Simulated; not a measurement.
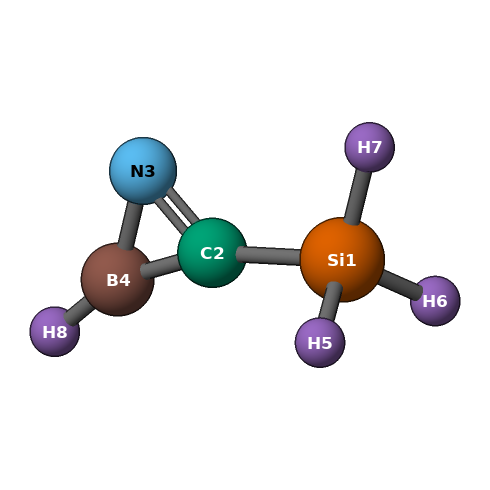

The questions are on Mulliken charges. The computed structure is the end point of a PBE0-D4/def2-TZVP optimisation. No frequency run is at hand to confirm it as a minimum. Level of theory: RKS PBE0-D4/def2-TZVP.

Which atom carries the highest charge (most positive or least negative)?

Si1 (0.17 e).

And the lowest?

B4 (−0.21 e).

List the Mulliken charges.

```csv
atom,value (e)
Si1,0.17
C2,0.16
N3,−0.17
B4,−0.21
H5,0.00
H6,0.00
H7,0.00
H8,0.06
```

Mulliken values depend strongly on the basis set and can even reverse the polarity of a bond.

Run time: the PBE0-D4/def2-TZVP relaxation behind this (8 atoms in its input) took 21 s (wall time) on 2 threads of Arm Neoverse V2. The host was shared, and the program was a development build.
